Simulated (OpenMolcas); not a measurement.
**Run report: BrF, single-point calculation**

- system: BrF (bromine fluoride), SMILES FBr
- method: NEVPT2/cc-pVTZ (OpenMolcas 26.06)

The geometry comes from this level: PBE0-D4/def2-TZVP.

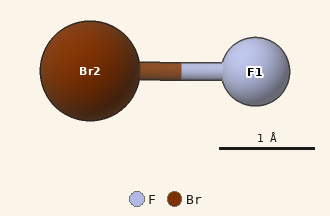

*The structure (ball-and-stick view, seen on its broad side; atoms are numbered from 1 in the order of the input).*

**Summary**

```tsv
quantity	value
outcome	converged
total energy	−2672.310124 hartree
basis functions	73
hardware	1 thread of Arm Neoverse V2, 24 GiB of memory available, shared host
wall time	4.2 s
peak memory	0.42 GiB
```

**Input**
```
* BrF NEVPT2
&GATEWAY
BasLib
$CurrDir
Coord
2
angstrom
F        0.000000       0.000000       0.023210
Br       0.000000       0.000000       1.776730
Basis
cc-pVTZ
Group
NoSym
&SEWARD
&RASSCF
FileOrb
$CurrDir/step2.RasOrb
Spin
1
Nactel
14 0 0
Inactive
15
Ras2
8
OrbListing
Nothing
&CASPT2
PC-NEVPT2
Frozen
10
```

Launch command:
```bash
export MOLCAS_MEM=1860
pymolcas step6.inp > step6.log
```

**What the program printed**
```
--- Start Module: gateway ---

                                              &GATEWAY

                       available to each process: 1.9 GB of memory, 1 thread

 Basis Set     1 Label: F.CC-PVTZ
 Basis set is read from library:.
 basistype.tbl is not found

 Basis Set     2 Label: BR.CC-PVTZ
 Basis set is read from library:.
 basistype.tbl is not found

++    Symmetry information:
      ---------------------

                    Character Table for C1

                             E
                    a        1  x, y, xy, Rz, z, xz, Ry, yz, Rx, I
--

++    Basis set information:
      ----------------------

      Basis set label: F.CC-PVTZ.........

      Electronic valence basis set:
      ------------------
      Associated Effective Charge   9.000000 au
      Associated Actual Charge      9.000000 au
      Nuclear Model: Point charge

      Shell  nPrim  nBasis  Cartesian Spherical Contaminant
         s      10       4        X
         p       5       3        X
         d       2       2                 X
         f       1       1                 X

      Basis set label: BR.CC-PVTZ.........

      Electronic valence basis set:
      ------------------
      Associated Effective Charge  35.000000 au
      Associated Actual Charge     35.000000 au
      Nuclear Model: Point charge

      Shell  nPrim  nBasis  Cartesian Spherical Contaminant
         s      20       6        X
         p      13       5        X
         d       9       3                 X
         f       1       1                 X
--

++    Molecular structure info:
      -------------------------

                    ************************************************
                    **** Cartesian Coordinates / bohr, angstrom ****
                    ************************************************

     Center  Label                x              y              z                     x              y              z
        1      F1               0.000000       0.000000       0.043861              0.000000       0.000000       0.023210
        2      BR2              0.000000       0.000000       3.357533              0.000000       0.000000       1.776730
--

            Nuclear Potential Energy             95.06069011 au

--- Stop Module: gateway /rc=_RC_ALL_IS_WELL_ ---

--- Start Module: seward ---

                                              &SEWARD

                       available to each process: 1.9 GB of memory, 1 thread

               SEWARD will generate:
                  Multipole Moment integrals up to order  2
                  Kinetic Energy integrals
                  Nuclear Attraction integrals (point charge)
                  One-Electron Hamiltonian integrals
                  Velocity integrals
                  Orbital angular momentum around (  0.0000   0.0000   2.7146 )
                  Velocity quadrupole around (  0.0000   0.0000   2.7146 )
                  Two-Electron Repulsion integrals

                   Integrals are discarded if absolute value <: 1.00E-14
                   Integral cutoff threshold is set to       <: 1.00E-16

            Nuclear Potential Energy             95.06069011 au

      Basis set specifications :
      Symmetry species         a
      Basis functions           73

--- Stop Module: seward /rc=_RC_ALL_IS_WELL_ ---
--- Module seward spent 1 second ---

--- Start Module: rasscf ---

                                              &RASSCF

                       available to each process: 1.9 GB of memory, 1 thread

      Header of the ONEINT file:
      --------------------------

      OrdInt status: non-squared

      Cartesian coordinates in angstrom:
      -----------------------------------------------------
      No.  Label        X            Y            Z
      -----------------------------------------------------
       1   F1         0.00000000   0.00000000   0.02321000
       2   BR2        0.00000000   0.00000000   1.77673000
      -----------------------------------------------------
      Nuclear repulsion energy =   95.06069011

++    Wave function specifications:
      -----------------------------

      Number of closed shell electrons          30
      Number of electrons in active shells      14
      Max number of holes in RAS1 space          0
      Max nr of electrons in RAS3 space          0
      Number of inactive orbitals               15
      Number of active orbitals                  8
      Number of secondary orbitals              50
      Spin quantum number                      0.0
      State symmetry                             1
--

++    Orbital specifications:
      -----------------------

      Symmetry species                           1
                                                 a
      Frozen orbitals                            0
      Inactive orbitals                         15
      Active orbitals                            8
      RAS1 orbitals                              0
      RAS2 orbitals                              8
      RAS3 orbitals                              0
      Secondary orbitals                        50
      Deleted orbitals                           0
      Number of basis functions                 73
--

++    CI expansion specifications:
      ----------------------------

      Number of CSFs                            36
      Number of spin combinations               36
      Number of determinants                    64
      Number of root(s) required                 1
      Root chosen for geometry opt.              1
      CI root used                               1

      highest root included in the CI            1
      max. size of the explicit Hamiltonian     36
--

++    Optimization specifications:
      ----------------------------

      RASSCF algorithm: Conventional
      Maximum number of macro iterations       200
      Maximum number of SX iterations          100
      Threshold for RASSCF energy            1.000E-08
      Threshold for max MO rotation          1.000E-01
      Threshold for max BLB element          1.000E-04
      Level shift parameter                  5.000E-01
      Make Quasi-Newton update
--

      The MO-coefficients are taken from the file:
      step2.RasOrb
      Title: RASSCF average (pseudo-natural) orbitals

      Total molecular charge    0.00

      ************************************************************************************************************************
      *                                            Wave function control section                                             *
      ************************************************************************************************************************

                                         RASSCF iterations: Energy and convergence statistics
                                         ----------------------------------------------------

          iter iter root      energy       change     param      element    value   shift minimum  type update hh:mm:ss
 Nr of preliminary CI iterations:   1
      Total energies have been shifted. Add                -2000.00 au
        1   1    3    1  -671.90115293    0.00E+00   7.23E-06    6  60 1  2.68E-06   0.00   0.00    SX    NO    0:00:00
        2   1    3    1  -671.90115293   -5.64E-11  -2.34E-06   13  47 1 -8.90E-07   0.00   0.00    SX    NO    0:00:00
        3   1    2    1  -671.90115293    5.46E-12  -9.17E-07   15  50 1 -3.50E-07   0.00   0.00    SX    NO    0:00:00
        4   1    2    1  -671.90115293   -3.18E-12  -2.69E-07   12  46 1  1.28E-07   0.00   0.00    SX    NO    0:00:00
      Convergence after  4 iterations
        5   1    2    1  -671.90115293   -4.09E-12  -2.69E-07   14  49 1  4.77E-08   0.00   0.00    SX    NO    0:00:00

      ************************************************************************************************************************
                                                      Wave function printout:
                       occupation of active orbitals, and spin coupling of open shells (u,d: Spin up or down)
      ************************************************************************************************************************

      Note: transformation to natural orbitals
      has been made, which may change the order of the CSFs.

      printout of CI-coefficients larger than  0.05 for root  1
      energy=   -2671.901153
      conf/sym  11111111     Coeff  Weight
             1  22222220  -0.98579 0.97178
            10  22220222   0.16322 0.02664

      Natural orbitals and occupation numbers for root  1
      sym 1:   1.999621   1.998768   1.999738   1.999738   1.946721   1.999487   1.999487   0.056439

      ************************************************************************************************************************
      *                                                    Final results                                                     *
      ************************************************************************************************************************

++    Final optimization conditions:
      ------------------------------

      Average CI energy                           -2671.90115293
      RASSCF energy for state  1                  -2671.90115293
      Super-CI energy                                -0.00000000
      RASSCF energy change                           -0.00000000
      Max change in MO coefficients               6.169E-07
      Max non-diagonal density matrix element    -2.692E-07
      Maximum BLB matrix element                  4.768E-08
      (orbital pair  14,  49 in symmetry   1)
      Norm of electronic gradient            2.044E-07
--

      Final state energy(ies):
      ------------------------

::    RASSCF root number  1 Total energy:  -2671.90115293
      Von Neumann Entropy (Root   1) =  0.18545

      Mulliken population analysis for root number:  1
      -----------------------------------------------

++    Molecular charges:
      ------------------

      Mulliken charges per centre
      ---------------------------

                F1      BR2
      Total    9.2670 34.7330

      N-E     -0.2670  0.2670

      Total electronic charge=   44.000000

      Total            charge=   -0.000000
--

      Expectation values of various properties for root number:  1
      -----------------------------------------------------------

++    Molecular properties:
      ---------------------

      Charge (e):
                      =   -0.0000
      Dipole Moment (debye):
      Origin of the operator (angstrom)=    0.0000    0.0000    1.4365
                   X=  8.4513E-15               Y=  5.6217E-14               Z=  1.2439E+00           Total=  1.2439E+00
      Quadrupole Moment (debye*angstrom):
      Origin of the operator (angstrom)=    0.0000    0.0000    1.4365
                  XX= -2.3210E+01              XY= -6.9750E-15              XZ=  6.9372E-15              YY= -2.3210E+01
                  YZ= -2.0177E-15              ZZ= -2.1913E+01
      In traceless form (debye*angstrom)
                  XX= -6.4884E-01              XY= -1.0462E-14              XZ=  1.0406E-14              YY= -6.4884E-01
                  YZ= -3.0266E-15              ZZ=  1.2977E+00
--

      Average orbitals are written to the RASORB file
      Natural orbitals for root   1 are written to the RASORB.1 file
      Spin density orbitals for root   1 are written to the SPDORB.1 file

--- Stop Module: rasscf /rc=_RC_ALL_IS_WELL_ ---
--- Module rasscf spent 1 second ---

--- Start Module: caspt2 ---

                                              &CASPT2

                       available to each process: 1.9 GB of memory, 1 thread

 ###############################################################################
 ###    WARNING: User changed nr of frozen orbitals.                         ###
 ###############################################################################

++    Wave function specifications:
      -----------------------------

      Number of closed shell electrons          10
      Number of electrons in active shells      14
      Max number of holes in RAS1 space          0
      Max number of electrons in RAS3 space      0
      Number of inactive orbitals                5
      Number of active orbitals                  8
      Number of secondary orbitals              50
      Spin quantum number                      0.0
      State symmetry                             1
      Number of CSFs                            36
      Number of CASSCF root(s) available         1
      NEVPT2 state passed to geometry opt.       1
      A file JOBMIX will be created
      This is a CASSCF or RASSCF reference function
--

++    Orbital specifications:
      -----------------------

      Symmetry species                           1
                                                 a
      Frozen orbitals                           10
      Inactive orbitals                          5
      Active orbitals                            8
      Secondary orbitals                        50
      Deleted orbitals                           0
      Number of basis functions                 73
--

++    NEVPT2 specifications:
      ----------------------

      Type of calculation                        SS-NEVPT2
      Internal contraction for energies          partially and strongly contracted
                                                 (PC-NEVPT2 and SC-NEVPT2)
      Denominator threshold for SC-NEVPT2        1.00E-09
      Fock operator                              state-specific
      0th-order Hamiltonian                      DYALL
      IPEA shift                                 0.00
      Real shift                                 0.00
      Imaginary shift                            0.00
      The input orbitals will be transformed to quasi-canonical
--

--------------------------------------------------------------------------------
 Estimated memory requirements:
  POLY3 :                   255482
  RHS:                      440466
  SIGMA :                   454000
  PRPCTL:                        0
 Available workspace:    232483356

++ NEVPT2 computation for group   1

********************************************************************************
 Multi-State initialization phase begins for group   1
--------------------------------------------------------------------------------
********************************************************************************
 Compute H0 matrices for state    1
--------------------------------------------------------------------------------
--------------------------------------------------------------------------------
 H0 matrices have been computed.

********************************************************************************
  NEVPT2 EQUATION SOLUTION
--------------------------------------------------------------------------------

  Total nr of NEVPT2 parameters:
   Before reduction:      282555
   After  reduction:      246030

 Variance of |WF0>:       2.9506995292
-----------------------------------------------------------------------------------------------------------------------------

  FINAL PC-NEVPT2 RESULT:

      Reference energy:       -2671.9011529272
      E2 (Non-variational):      -0.4089706716
      E2 (Variational):          -0.4089706716
      Total energy:           -2672.3101235987
      Residual norm:              0.0000000000
      Reference weight:           0.91957

      Contributions to the PC-NEVPT2 correlation energy
      Active & Virtual Only:         -0.3470351198
      One Inactive Excited:          -0.0258186070
      Two Inactive Excited:          -0.0361169448

  FINAL SC-NEVPT2 RESULT:

      Reference energy:       -2671.9011529272
      E2 (Non-variational):      -0.4035509948
      E2 (Variational):          -0.4035509948
      Total energy:           -2672.3047039220
      Residual norm:              0.0000000000
      Reference weight:           0.92450

      Contributions to the SC-NEVPT2 correlation energy
      Active & Virtual only:         -0.3416257318
      One Inactive Excited:          -0.0258083488
      Two Inactive Excited:          -0.0361169142

++ Denominators, etc.
--------------------------------------------------------------------------------------------------------------
 Report on small energy denominators, large coefficients, and large energy contributions.
CASE  SYMM ACTIVE-MIX  NON-ACTIVE INDICES          DENOMINATOR     RHS VALUE       COEFFICIENT     CONTRIBUTION
ATVX     1  Mu1.0004  Se1.030                       1.14841059      0.03610419     -0.03143840     -0.00113506
ATVX     1  Mu1.0032  Se1.030                       1.69251975      0.06240371     -0.03687030     -0.00230084
ATVX     1  Mu1.0065  Se1.030                       2.03612813      0.05646764     -0.02773285     -0.00156601
ATVX     1  Mu1.0003  Se1.031                       1.14841059      0.03610419     -0.03143840     -0.00113506
ATVX     1  Mu1.0033  Se1.031                       1.69251975      0.06240371     -0.03687030     -0.00230084
ATVX     1  Mu1.0066  Se1.031                       2.03612813      0.05646764     -0.02773285     -0.00156601
ATVX     1  Mu1.0003  Se1.034                       1.62300123      0.04869221     -0.03000134     -0.00146083
ATVX     1  Mu1.0004  Se1.035                       1.62300123      0.04869221     -0.03000134     -0.00146083
BVATP    1  Mu1.0003  Se1.028 Se1.028               2.36102310      0.05959119     -0.02523956     -0.00150406
BVATP    1  Mu1.0003  Se1.029 Se1.029               2.36102310      0.05959119     -0.02523956     -0.00150406
BVATM    1  Mu1.0001  Se1.029 Se1.028               2.30342854     -0.10009965      0.04345681     -0.00435001
BVATM    1  Mu1.0007  Se1.029 Se1.028               2.51881351      0.07208397     -0.02861822     -0.00206291
BVATM    1  Mu1.0015  Se1.035 Se1.034               4.20940998     -0.11771815      0.02796548     -0.00329204
--

   (Skipping property calculation,
    use PROP keyword to activate)
--

  Total PC-NEVPT2 energies:
::    PC-NEVPT2 Root  1     Total energy:  -2672.31012360

  A NEW JOBIPH FILE NAMED 'JOBMIX' IS PREPARED.
********************************************************************************
--- Stop Module: caspt2 /rc=_RC_ALL_IS_WELL_ ---
--- Module caspt2 spent 1 second ---

.##################.
.# Happy landing! #.
.##################.

    Timing: Wall=3.77 User=2.87 System=0.67
```
